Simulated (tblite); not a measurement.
Run report: SnH₂SClF, geometry relaxation (part 1 of 2)

System: SnH₂SClF.
Method: GFN1-xTB, R-SCC (tblite 0.8.0).

The geometry comes from this level: PBE0-D4/def2-TZVP.

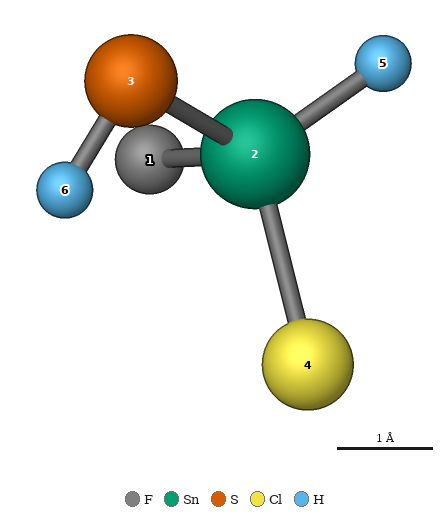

*The starting structure (ball-and-stick view, seen at a tilt; atoms are numbered from 1 in the order of the input). Sticks mark near contacts.*

Input file (run.py):
```python
import json
import numpy as np
from tblite.interface import Calculator
from tblite.interface import symbols_to_numbers
from scipy.optimize import minimize

symbols = list(map(str, np.loadtxt("molecule.xyz", skiprows=2, usecols=0, dtype=str, ndmin=1)))
numbers = np.array(symbols_to_numbers(symbols))
positions = np.loadtxt("molecule.xyz", skiprows=2, usecols=(1, 2, 3), ndmin=2) / 0.52917721

xtb = Calculator("GFN1-xTB", numbers, positions, charge=0, uhf=0)
xtb.set("verbosity", 0)
xtb.set("accuracy", 0.01)
last, frames, energies, grads = [None], [], [], []

def fun(x):
    xtb.update(x.reshape(-1, 3))
    last[0] = xtb.singlepoint(last[0])
    return float(last[0].get('energy')), last[0].get('gradient').ravel()

def show(x):
    e, g = fun(x)
    frames.append(x.reshape(-1, 3).tolist())
    energies.append(e)
    grads.append(g.reshape(-1, 3).tolist())
    print(f"{len(energies) - 1:4d} {e:16.9f} {np.abs(g).max():12.3e} {np.linalg.norm(g):12.3e}")

print("step      energy/Eh       max grad     grad norm")
show(positions.ravel())
opt = minimize(fun, positions.ravel(), jac=True, method="BFGS", callback=show, options={"gtol": 3e-05, "maxiter": 500})
print("converged:", opt.success, "-", opt.message)
fun(opt.x)
wfn = last[0]
final = opt.x.reshape(-1, 3)
print("final geometry (angstrom)")
for s, p in zip(symbols, final * 0.529177210903):
    print(f"{s:<2} {p[0]:12.6f} {p[1]:12.6f} {p[2]:12.6f}")
print(f"total energy: {wfn.get('energy') * 627.5095:.8f} kcal/mol")
eps = np.atleast_2d(wfn.get("orbital-energies")) * 27.211386
occ = np.atleast_2d(wfn.get("orbital-occupations"))
filled = occ.sum(axis=0) if eps.shape[0] == 1 else occ[0]
homo = np.nonzero(filled > 0.5)[0].max()
print(f"HOMO {eps[0, homo]:.4f} eV")
if homo + 1 < eps.shape[1]:
    print(f"LUMO {eps[0, homo + 1]:.4f} eV, gap {eps[0, homo + 1] - eps[0, homo]:.4f} eV")
mu = wfn.get("dipole") * 2.541746
print(f"|mu|: {np.linalg.norm(mu):.4f} D, components " + " ".join(f"{c:.4f}" for c in mu))
q = wfn.get("charges")
print("Charges:", " ".join(f"{s}{i + 1}={c:+.4f}" for i, (s, c) in enumerate(zip(symbols, q))))
out = {k: np.asarray(wfn.get(k)).tolist() for k in ("energy", "gradient", "charges", "dipole", "orbital-energies", "orbital-occupations")}
out.update(symbols=symbols, positions=(positions * 0.529177210903).tolist(), final=final.tolist(), frames=frames, step_energies=energies, grads=grads, success=bool(opt.success))
json.dump(out, open("results.json", "w"))
```

File molecule.xyz:
```
6

F     -1.817100     0.320600    -0.819200
Sn     0.044000    -0.034300    -0.570800
S      0.794000     1.204200     1.300800
Cl     0.076800    -2.288100    -0.081200
H      0.828400     0.318400    -2.028900
H      0.116000     0.415200     2.153100
```

Run on 1 thread of Intel Xeon @ 2.70GHz, 189 GiB of memory available, shared host.

Run as:
```bash
python run.py
```

The program's output:
```
step      energy/Eh       max grad     grad norm
   0    -16.720534911    1.164e-02    2.453e-02
   1    -16.721015793    6.429e-03    1.487e-02
   2    -16.721310524    3.712e-03    7.413e-03
   3    -16.721360026    3.559e-03    6.706e-03
   4    -16.721451281    3.223e-03    5.867e-03
   5    -16.721605608    2.998e-03    5.798e-03
   6    -16.721802286    5.926e-03    8.748e-03
   7    -16.721884316    6.107e-03    8.743e-03
   8    -16.722003698    4.339e-03    6.625e-03
   9    -16.722079550    2.720e-03    4.630e-03
  10    -16.722116580    2.148e-03    4.239e-03
  11    -16.722147930    1.676e-03    3.759e-03
  12    -16.722167353    1.494e-03    2.613e-03
  13    -16.722177340    1.054e-03    1.603e-03
  14    -16.722181593    7.250e-04    1.496e-03
  15    -16.722185942    7.797e-04    1.684e-03
  16    -16.722192648    1.188e-03    1.934e-03
  17    -16.722201545    1.451e-03    1.991e-03
  18    -16.722209169    1.209e-03    1.657e-03
  19    -16.722213639    6.532e-04    1.195e-03
  20    -16.722215680    5.172e-04    9.158e-04
  21    -16.722217086    4.469e-04    8.176e-04
  22    -16.722218554    5.519e-04    9.351e-04
  23    -16.722220645    5.835e-04    1.230e-03
  24    -16.722223982    7.060e-04    1.559e-03
  25    -16.722229084    9.388e-04    1.710e-03
  26    -16.722234347    7.811e-04    1.338e-03
  27    -16.722236804    3.571e-04    7.095e-04
  28    -16.722237574    2.342e-04    4.750e-04
  29    -16.722237919    2.264e-04    4.873e-04
  30    -16.722238498    2.507e-04    5.731e-04
  31    -16.722239493    3.944e-04    7.400e-04
  32    -16.722241202    6.136e-04    9.924e-04
  33    -16.722244049    8.544e-04    1.321e-03
  34    -16.722248416    1.049e-03    1.653e-03
  35    -16.722253109    9.622e-04    1.666e-03
  36    -16.722256535    6.474e-04    1.195e-03
  37    -16.722258560    2.613e-04    5.931e-04
  38    -16.722259144    2.240e-04    4.977e-04
  39    -16.722259623    2.257e-04    5.700e-04
  40    -16.722260442    3.726e-04    7.250e-04
  41    -16.722261904    5.863e-04    9.433e-04
  42    -16.722264565    8.411e-04    1.234e-03
  43    -16.722269401    1.161e-03    1.619e-03
  44    -16.722277963    1.560e-03    2.134e-03
  45    -16.722291113    1.976e-03    2.975e-03
  46    -16.722304995    1.883e-03    3.638e-03
  47    -16.722318449    1.139e-03    1.662e-03
  48    -16.722339787    8.672e-04    1.976e-03
  49    -16.722356149    2.333e-03    3.637e-03
  50    -16.722358428    1.113e-03    1.689e-03
  51    -16.722362742    1.076e-03    1.616e-03
  52    -16.722370757    1.205e-03    1.819e-03
  53    -16.722382489    1.853e-03    3.054e-03
  54    -16.722392129    1.719e-03    3.559e-03
  55    -16.722403305    1.076e-03    2.118e-03
  56    -16.722420719    1.708e-03    3.059e-03
  57    -16.722447411    1.998e-03    3.470e-03
  58    -16.722484944    1.009e-03    1.867e-03
  59    -16.722496158    1.898e-03    3.196e-03
  60    -16.722514302    2.103e-03    3.366e-03
  61    -16.722538870    1.116e-03    1.995e-03
  62    -16.722547235    2.260e-03    3.796e-03
  63    -16.722558906    9.334e-04    2.029e-03
  64    -16.722567434    9.553e-04    2.027e-03
  65    -16.722576577    9.086e-04    1.633e-03
  66    -16.722583959    1.705e-03    3.030e-03
  67    -16.722596849    1.104e-03    2.303e-03
  68    -16.722619684    1.119e-03    2.213e-03
  69    -16.722658733    1.010e-03    1.684e-03
  70    -16.722675822    1.369e-03    2.536e-03
  71    -16.722703649    1.220e-03    2.160e-03
  72    -16.722730977    1.213e-03    1.903e-03
  73    -16.722734777    4.741e-04    1.173e-03
  74    -16.722736651    4.640e-04    1.114e-03
  75    -16.722739961    4.724e-04    1.128e-03
  76    -16.722745625    5.394e-04    1.269e-03
  77    -16.722754572    8.104e-04    1.560e-03
  78    -16.722765384    1.087e-03    1.734e-03
  79    -16.722773595    9.018e-04    1.462e-03
  80    -16.722780984    6.792e-04    1.212e-03
  81    -16.722784382    8.910e-04    1.418e-03
  82    -16.722787942    1.009e-03    1.710e-03
  83    -16.722793657    1.094e-03    2.026e-03
  84    -16.722802649    1.210e-03    2.299e-03
  85    -16.722815882    1.149e-03    2.115e-03
  86    -16.722829998    7.349e-04    1.231e-03
  87    -16.722836239    1.281e-03    1.969e-03
  88    -16.722844666    3.537e-04    6.150e-04
  89    -16.722847689    1.066e-03    1.715e-03
  90    -16.722850800    1.741e-04    3.511e-04
  91    -16.722852486    1.652e-04    2.931e-04
  92    -16.722853214    2.322e-04    3.696e-04
  93    -16.722853335    4.431e-05    1.046e-04
  94    -16.722853386    3.410e-05    5.772e-05
  95    -16.722853399    1.924e-05    3.221e-05
converged: True - Optimization terminated successfully.
final geometry (angstrom)
F     -1.683708     0.270841    -0.460351
Sn     0.167592    -0.212949    -0.456731
S      0.938153     0.686955     1.568974
Cl     0.220039    -2.514146    -0.530354
H      0.605414     0.410033    -1.953127
H     -0.205389     1.295267     1.785389
total energy: -10493.74937483 kcal/mol
HOMO -12.1146 eV
LUMO -8.3026 eV, gap 3.8120 eV
|mu|: 3.6568 D, components 2.9063 2.2194 -0.0038
Charges: F1=-0.3475 Sn2=+0.3477 S3=-0.1349 Cl4=-0.1185 H5=+0.0845 H6=+0.1687
```

Trajectory as extended XYZ (Å, eV, eV/Å), 34 of the 96 frames kept, from step=0 to step=95:
```
6
Properties=species:S:1:pos:R:3:forces:R:3 step=0 energy=-454.98893
F    -1.8171    0.3206   -0.8192    0.0164   0.0140  -0.1090
Sn    0.0440   -0.0343   -0.5708    0.3825   0.1575   0.2933
S     0.7940    1.2042    1.3008   -0.5326  -0.5987   0.2415
Cl    0.0768   -2.2881   -0.0812   -0.0402  -0.0422  -0.0701
H     0.8284    0.3184   -2.0289   -0.2226  -0.0290   0.0390
H     0.1160    0.4152    2.1531    0.3964   0.4983  -0.3947
6
Properties=species:S:1:pos:R:3:forces:R:3 step=3 energy=-455.01139
F    -1.8137    0.3209   -0.8240    0.1527  -0.0047  -0.0797
Sn    0.0572   -0.0303   -0.5604    0.0794  -0.0441   0.0616
S     0.7796    1.1893    1.3049    0.0338   0.1019  -0.0730
Cl    0.0750   -2.2895   -0.0847   -0.0295  -0.0138  -0.0712
H     0.8181    0.3173   -2.0269   -0.1830  -0.0086   0.0384
H     0.1258    0.4283    2.1449   -0.0533  -0.0308   0.1239
6
Properties=species:S:1:pos:R:3:forces:R:3 step=6 energy=-455.02342
F    -1.7806    0.3203   -0.8433    0.1183  -0.0015  -0.0421
Sn    0.0802   -0.0373   -0.5425   -0.1414  -0.1318  -0.1081
S     0.7736    1.1965    1.3007    0.0141   0.0931   0.3047
Cl    0.0680   -2.2945   -0.1012   -0.0083  -0.0914  -0.0278
H     0.7752    0.3153   -2.0192   -0.0476   0.0273  -0.0793
H     0.1257    0.4358    2.1594    0.0650   0.1043  -0.0474
6
Properties=species:S:1:pos:R:3:forces:R:3 step=9 energy=-455.03096
F    -1.7443    0.3201   -0.8647   -0.0795   0.0228  -0.0286
Sn    0.0933   -0.0512   -0.5305    0.0043   0.0181   0.0433
S     0.7702    1.2108    1.3156    0.0165   0.0251   0.0727
Cl    0.0609   -2.3084   -0.1181    0.0044  -0.1399   0.0058
H     0.7331    0.3159   -2.0203    0.0434   0.0340  -0.1238
H     0.1288    0.4489    2.1719    0.0109   0.0398   0.0306
6
Properties=species:S:1:pos:R:3:forces:R:3 step=12 energy=-455.03335
F    -1.7464    0.3219   -0.8692   -0.0479   0.0134  -0.0131
Sn    0.0931   -0.0530   -0.5281    0.0560   0.0122   0.0186
S     0.7724    1.2160    1.3249    0.0052  -0.0173  -0.0688
Cl    0.0607   -2.3213   -0.1196    0.0061  -0.0156  -0.0115
H     0.7325    0.3189   -2.0307   -0.0007   0.0012  -0.0020
H     0.1298    0.4535    2.1764   -0.0186   0.0061   0.0769
6
Properties=species:S:1:pos:R:3:forces:R:3 step=14 energy=-455.03374
F    -1.7465    0.3227   -0.8718    0.0014   0.0031   0.0012
Sn    0.0964   -0.0535   -0.5261   -0.0118  -0.0241  -0.0363
S     0.7723    1.2164    1.3246   -0.0052  -0.0246  -0.0030
Cl    0.0605   -2.3248   -0.1213    0.0089   0.0140  -0.0137
H     0.7298    0.3195   -2.0324    0.0013  -0.0018   0.0146
H     0.1297    0.4557    2.1807    0.0056   0.0335   0.0373
6
Properties=species:S:1:pos:R:3:forces:R:3 step=17 energy=-455.03429
F    -1.7457    0.3242   -0.8752    0.0336  -0.0078   0.0083
Sn    0.0987   -0.0576   -0.5281   -0.0746  -0.0065  -0.0026
S     0.7714    1.2129    1.3231   -0.0021  -0.0190   0.0276
Cl    0.0616   -2.3276   -0.1262    0.0084  -0.0081  -0.0118
H     0.7259    0.3199   -2.0326    0.0205   0.0051  -0.0119
H     0.1303    0.4640    2.1928    0.0142   0.0364  -0.0095
6
Properties=species:S:1:pos:R:3:forces:R:3 step=20 energy=-455.03467
F    -1.7475    0.3251   -0.8754   -0.0022  -0.0043  -0.0022
Sn    0.0937   -0.0600   -0.5311   -0.0092   0.0121   0.0266
S     0.7719    1.2086    1.3227    0.0143   0.0009  -0.0185
Cl    0.0638   -2.3302   -0.1291    0.0026  -0.0118  -0.0153
H     0.7292    0.3209   -2.0343    0.0029  -0.0015   0.0142
H     0.1310    0.4716    2.2010   -0.0084   0.0046  -0.0049
6
Properties=species:S:1:pos:R:3:forces:R:3 step=23 energy=-455.03481
F    -1.7473    0.3247   -0.8760   -0.0273   0.0008  -0.0031
Sn    0.0914   -0.0599   -0.5289    0.0186  -0.0215  -0.0178
S     0.7735    1.2076    1.3213    0.0142   0.0105   0.0185
Cl    0.0646   -2.3321   -0.1323    0.0006   0.0021  -0.0141
H     0.7295    0.3208   -2.0323   -0.0042  -0.0039   0.0300
H     0.1305    0.4748    2.2020   -0.0019   0.0120  -0.0136
6
Properties=species:S:1:pos:R:3:forces:R:3 step=26 energy=-455.03518
F    -1.7513    0.3236   -0.8792   -0.0115  -0.0043   0.0096
Sn    0.0866   -0.0635   -0.5240    0.0059  -0.0357  -0.0242
S     0.7817    1.2056    1.3188    0.0026   0.0054   0.0402
Cl    0.0675   -2.3392   -0.1463   -0.0056   0.0117  -0.0052
H     0.7294    0.3203   -2.0214    0.0050   0.0055  -0.0010
H     0.1282    0.4891    2.2058    0.0035   0.0174  -0.0195
6
Properties=species:S:1:pos:R:3:forces:R:3 step=29 energy=-455.03528
F    -1.7541    0.3231   -0.8784    0.0061  -0.0083   0.0116
Sn    0.0853   -0.0650   -0.5243    0.0065   0.0025   0.0045
S     0.7839    1.2053    1.3195    0.0022  -0.0023  -0.0076
Cl    0.0680   -2.3401   -0.1486   -0.0073  -0.0008  -0.0030
H     0.7315    0.3206   -2.0198    0.0023   0.0054  -0.0065
H     0.1275    0.4921    2.2055   -0.0098   0.0034   0.0010
6
Properties=species:S:1:pos:R:3:forces:R:3 step=32 energy=-455.03536
F    -1.7542    0.3208   -0.8749    0.0094  -0.0071   0.0101
Sn    0.0864   -0.0663   -0.5244    0.0124   0.0316  -0.0070
S     0.7854    1.2050    1.3196    0.0031  -0.0052  -0.0194
Cl    0.0662   -2.3402   -0.1502   -0.0052  -0.0191  -0.0003
H     0.7331    0.3222   -2.0208   -0.0066  -0.0005   0.0103
H     0.1251    0.4944    2.2045   -0.0130   0.0003   0.0063
6
Properties=species:S:1:pos:R:3:forces:R:3 step=35 energy=-455.03569
F    -1.7528    0.3078   -0.8595    0.0100   0.0043   0.0068
Sn    0.0917   -0.0721   -0.5221    0.0091   0.0495  -0.0404
S     0.7970    1.2010    1.3174    0.0015  -0.0106   0.0008
Cl    0.0582   -2.3472   -0.1680    0.0062  -0.0380   0.0080
H     0.7373    0.3297   -2.0177   -0.0183  -0.0103   0.0282
H     0.1107    0.5167    2.2037   -0.0085   0.0050  -0.0034
6
Properties=species:S:1:pos:R:3:forces:R:3 step=37 energy=-455.03584
F    -1.7516    0.3026   -0.8536    0.0022   0.0115   0.0041
Sn    0.0938   -0.0733   -0.5217   -0.0012   0.0026  -0.0134
S     0.8024    1.1986    1.3163    0.0062  -0.0051   0.0085
Cl    0.0555   -2.3521   -0.1767    0.0115  -0.0071   0.0058
H     0.7377    0.3323   -2.0142   -0.0083  -0.0040   0.0009
H     0.1043    0.5279    2.2038   -0.0104   0.0021  -0.0058
6
Properties=species:S:1:pos:R:3:forces:R:3 step=40 energy=-455.03589
F    -1.7517    0.3045   -0.8537   -0.0001   0.0106   0.0021
Sn    0.0935   -0.0723   -0.5232    0.0006  -0.0140   0.0192
S     0.8021    1.1981    1.3169    0.0043  -0.0091  -0.0042
Cl    0.0570   -2.3521   -0.1744    0.0103   0.0119   0.0006
H     0.7371    0.3316   -2.0151   -0.0034  -0.0001  -0.0131
H     0.1040    0.5262    2.2033   -0.0117   0.0007  -0.0046
6
Properties=species:S:1:pos:R:3:forces:R:3 step=43 energy=-455.03613
F    -1.7504    0.3072   -0.8443   -0.0003   0.0079  -0.0016
Sn    0.0960   -0.0735   -0.5256    0.0055  -0.0208   0.0597
S     0.8087    1.1923    1.3183   -0.0029  -0.0215  -0.0231
Cl    0.0609   -2.3548   -0.1749    0.0091   0.0321  -0.0076
H     0.7352    0.3326   -2.0181   -0.0012   0.0000  -0.0232
H     0.0916    0.5322    2.1985   -0.0101   0.0024  -0.0041
```

Run time: the tblite run behind this (6 atoms in its input) took 1.2 s on one thread of Intel Xeon at 2.7 GHz. The machine was shared with other jobs, which can slow a run.
